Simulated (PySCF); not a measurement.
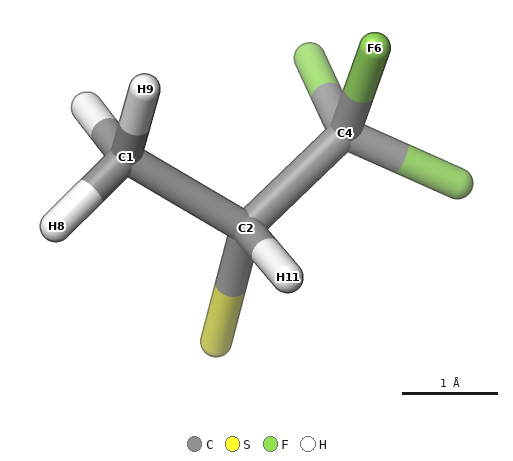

*The input geometry (stick view, seen at a tilt; atoms are numbered from 1 in the order of the input).*

**Excited-state calculation, with input and output: C₃H₄F₃S (charge −1)**

- system: C₃H₄F₃S, charge −1
- method: TDDFT LDA/MINI, vertical, gas phase, core orbitals frozen in the response (PySCF 2.14.0)

The run did not end well. The geometry comes from this level: GFN2-xTB.

**Log**
```
final grid: 101672 points
cycle   1  E = -805.0986427204  dE =  7.147e-01  |g| = 7.013e-01  |ddm| = 5.011e+00
cycle   2  E = -804.8551389280  dE =  2.435e-01  |g| = 1.112e+00  |ddm| = 3.583e+00
cycle   3  E = -804.7110700368  dE =  1.441e-01  |g| = 1.210e+00  |ddm| = 4.344e+00
cycle   4  E = -798.9736227778  dE =  5.737e+00  |g| = 3.009e+00  |ddm| = 1.103e+01
cycle   5  E = -779.9807711340  dE =  1.899e+01  |g| = 3.792e+00  |ddm| = 1.955e+01
cycle   6  E = -779.9072966525  dE =  7.347e-02  |g| = 2.852e+00  |ddm| = 2.266e+01
cycle   7  E = -767.9366860092  dE =  1.197e+01  |g| = 4.552e+00  |ddm| = 2.326e+01
cycle   8  E = -783.8465912499  dE = -1.591e+01  |g| = 1.612e+00  |ddm| = 2.365e+01
cycle   9  E = -758.8848706748  dE =  2.496e+01  |g| = 3.583e+00  |ddm| = 2.361e+01
cycle  10  E = -783.6230748535  dE = -2.474e+01  |g| = 1.982e+00  |ddm| = 2.335e+01
cycle  11  E = -758.4323765841  dE =  2.519e+01  |g| = 3.626e+00  |ddm| = 2.331e+01
cycle  12  E = -783.7617366590  dE = -2.533e+01  |g| = 2.107e+00  |ddm| = 2.329e+01
cycle  13  E = -758.3151440937  dE =  2.545e+01  |g| = 3.657e+00  |ddm| = 2.329e+01
cycle  14  E = -783.8205865880  dE = -2.551e+01  |g| = 2.152e+00  |ddm| = 2.328e+01
cycle  15  E = -758.2594765478  dE =  2.556e+01  |g| = 3.672e+00  |ddm| = 2.328e+01
cycle  16  E = -783.8517682001  dE = -2.559e+01  |g| = 2.174e+00  |ddm| = 2.328e+01
cycle  17  E = -758.2292693071  dE =  2.562e+01  |g| = 3.681e+00  |ddm| = 2.327e+01
cycle  18  E = -783.8697892179  dE = -2.564e+01  |g| = 2.187e+00  |ddm| = 2.327e+01
cycle  19  E = -758.2117416955  dE =  2.566e+01  |g| = 3.686e+00  |ddm| = 2.327e+01
cycle  20  E = -783.8806332485  dE = -2.567e+01  |g| = 2.194e+00  |ddm| = 2.327e+01
cycle  21  E = -758.2011770780  dE =  2.568e+01  |g| = 3.689e+00  |ddm| = 2.327e+01
cycle  22  E = -783.8873089909  dE = -2.569e+01  |g| = 2.199e+00  |ddm| = 2.327e+01
cycle  23  E = -758.1946648314  dE =  2.569e+01  |g| = 3.691e+00  |ddm| = 2.327e+01
cycle  24  E = -783.8914761439  dE = -2.570e+01  |g| = 2.201e+00  |ddm| = 2.327e+01
cycle  25  E = -758.1905956109  dE =  2.570e+01  |g| = 3.692e+00  |ddm| = 2.327e+01
cycle  26  E = -783.8941000526  dE = -2.570e+01  |g| = 2.203e+00  |ddm| = 2.327e+01
cycle  27  E = -758.1880315090  dE =  2.571e+01  |g| = 3.693e+00  |ddm| = 2.327e+01
cycle  28  E = -783.8957613083  dE = -2.571e+01  |g| = 2.204e+00  |ddm| = 2.327e+01
cycle  29  E = -758.1864073184  dE =  2.571e+01  |g| = 3.693e+00  |ddm| = 2.327e+01
cycle  30  E = -783.8968167447  dE = -2.571e+01  |g| = 2.205e+00  |ddm| = 2.327e+01
cycle  31  E = -758.1853750943  dE =  2.571e+01  |g| = 3.693e+00  |ddm| = 2.327e+01
cycle  32  E = -783.8974887708  dE = -2.571e+01  |g| = 2.205e+00  |ddm| = 2.327e+01
cycle  33  E = -758.1847177084  dE =  2.571e+01  |g| = 3.694e+00  |ddm| = 2.327e+01
cycle  34  E = -783.8979172709  dE = -2.571e+01  |g| = 2.206e+00  |ddm| = 2.327e+01
cycle  35  E = -758.1842984858  dE =  2.571e+01  |g| = 3.694e+00  |ddm| = 2.327e+01
cycle  36  E = -783.8981907379  dE = -2.571e+01  |g| = 2.206e+00  |ddm| = 2.327e+01
cycle  37  E = -758.1840309161  dE =  2.571e+01  |g| = 3.694e+00  |ddm| = 2.327e+01
cycle  38  E = -783.8983653632  dE = -2.571e+01  |g| = 2.206e+00  |ddm| = 2.327e+01
cycle  39  E = -758.1838600467  dE =  2.571e+01  |g| = 3.694e+00  |ddm| = 2.327e+01
cycle  40  E = -783.8984769130  dE = -2.571e+01  |g| = 2.206e+00  |ddm| = 2.327e+01
cycle  41  E = -758.1837508924  dE =  2.571e+01  |g| = 3.694e+00  |ddm| = 2.327e+01
cycle  42  E = -783.8985481869  dE = -2.571e+01  |g| = 2.206e+00  |ddm| = 2.327e+01
cycle  43  E = -758.1836811473  dE =  2.571e+01  |g| = 3.694e+00  |ddm| = 2.327e+01
cycle  44  E = -783.8985937338  dE = -2.571e+01  |g| = 2.206e+00  |ddm| = 2.327e+01
cycle  45  E = -758.1836365768  dE =  2.571e+01  |g| = 3.694e+00  |ddm| = 2.327e+01
cycle  46  E = -783.8986228427  dE = -2.571e+01  |g| = 2.206e+00  |ddm| = 2.327e+01
cycle  47  E = -758.1836080916  dE =  2.572e+01  |g| = 3.694e+00  |ddm| = 2.327e+01
cycle  48  E = -783.8986414474  dE = -2.572e+01  |g| = 2.206e+00  |ddm| = 2.327e+01
cycle  49  E = -758.1835898854  dE =  2.572e+01  |g| = 3.694e+00  |ddm| = 2.327e+01
cycle  50  E = -783.8986533388  dE = -2.572e+01  |g| = 2.206e+00  |ddm| = 2.327e+01
cycle  51  E = -758.1835782487  dE =  2.572e+01  |g| = 3.694e+00  |ddm| = 2.327e+01
cycle  52  E = -783.8986609396  dE = -2.572e+01  |g| = 2.206e+00  |ddm| = 2.327e+01
cycle  53  E = -758.1835708107  dE =  2.572e+01  |g| = 3.694e+00  |ddm| = 2.327e+01
cycle  54  E = -783.8986657979  dE = -2.572e+01  |g| = 2.206e+00  |ddm| = 2.327e+01
cycle  55  E = -758.1835660564  dE =  2.572e+01  |g| = 3.694e+00  |ddm| = 2.327e+01
cycle  56  E = -783.8986689033  dE = -2.572e+01  |g| = 2.206e+00  |ddm| = 2.327e+01
cycle  57  E = -758.1835630175  dE =  2.572e+01  |g| = 3.694e+00  |ddm| = 2.327e+01
cycle  58  E = -783.8986708883  dE = -2.572e+01  |g| = 2.206e+00  |ddm| = 2.327e+01
cycle  59  E = -758.1835610750  dE =  2.572e+01  |g| = 3.694e+00  |ddm| = 2.327e+01
SCF not converged, last energy = -758.1835610750
```

This output came from the following input.

**Input**
```
{"job": {"kind": "uv", "xc": "LDA", "basis": "MINI", "nstates": 12, "ntriplets": 2, "tda": false, "scf": {"diis": false, "max_cycle": 59}}, "charge": -1, "multiplicity": 1}
C      1.248813    -0.348407    -0.180587
C      0.109206     0.577258     0.240824
S      0.095661     2.118828    -0.701141
C     -1.205311    -0.143680     0.065275
F     -2.284766     0.544843     0.465528
F     -1.264574    -1.300780     0.823484
F     -1.462550    -0.567620    -1.180956
H      2.191280     0.172854    -0.033031
H      1.248717    -1.275127     0.398359
H      1.147628    -0.580696    -1.239350
H      0.181320     0.805198     1.315630
```

The first line tells a small driver script what to run in PySCF; the rest is the geometry in Å.

Command:
```bash
OMP_NUM_THREADS=1 python <driver script> task.json out
```

**Outcome**

- outcome: not converged
- total energy: −758.183561 hartree
- HOMO: 35.98 eV
- LUMO: 36.37 eV
- hardware: 1 CPU thread, shared host
- wall time: 13 s
- peak memory: 0.62 GiB

**What went wrong**

Some settings of this run were drawn to be unusual or wrong. The run did not converge. At least one of its steps failed, so the values that rest on that step are not results.

Hardware: one thread of Arm Neoverse V1. The machine was shared with other jobs.
